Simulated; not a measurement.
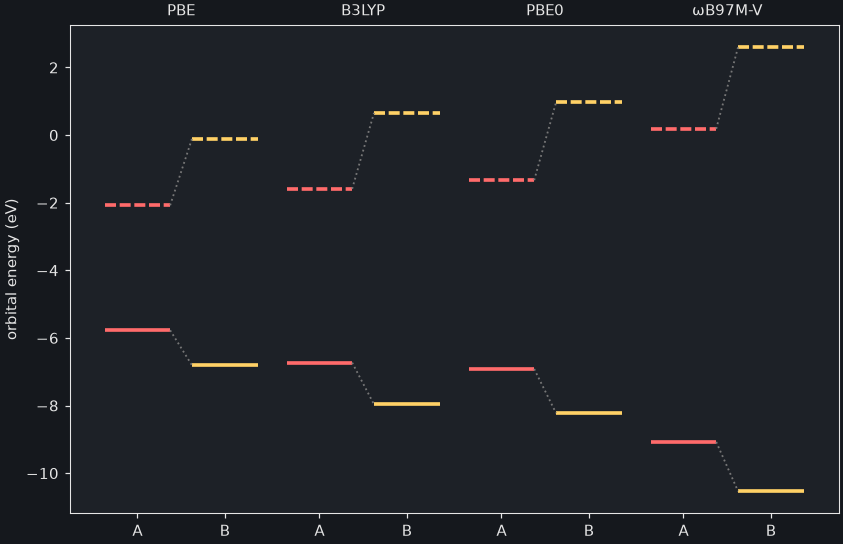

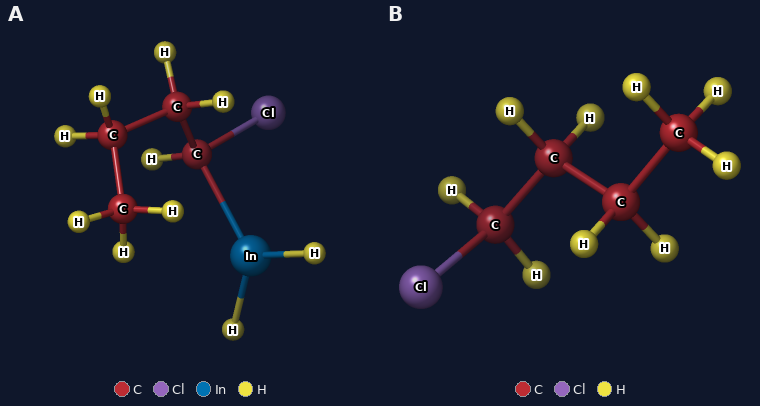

One change: A, C₄H₁₀ClIn (SMILES CCC[C@@H](Cl)[InH2]), becomes B, C₄H₉Cl (SMILES CCCCCl). InH₂ on C is replaced by H. HOMO (solid) and LUMO (dashed) computed in def2-TZVPP at PBE0-D4/def2-TZVP geometries, both minima by their frequencies, gas phase. Empty levels above zero depend strongly on the basis.

> What does the change do to HOMO and LUMO?

PBE: the HOMO falls by 1.04 eV, the LUMO rises by 1.97 eV, and the separation goes from 3.70 to 6.70 eV. B3LYP: the HOMO falls by 1.24 eV, the LUMO rises by 2.25 eV, and the separation goes from 5.14 to 8.62 eV. PBE0: the HOMO falls by 1.30 eV, the LUMO rises by 2.30 eV, and the separation goes from 5.58 to 9.19 eV. ωB97M-V: the HOMO falls by 1.46 eV, the LUMO rises by 2.41 eV, and the separation goes from 9.26 to 13.13 eV.

> Do the functionals agree on the effect?

They agree on the direction for both levels; the HOMO shift lies between −1.46 and −1.04 eV and the LUMO shift between 1.97 and 2.41 eV, while the separations themselves differ by up to 6.4 eV between functionals.

Caveats: core potentials past krypton; spin-orbit coupling is left out, and with In it can shift these values; one conformer of each flexible molecule.
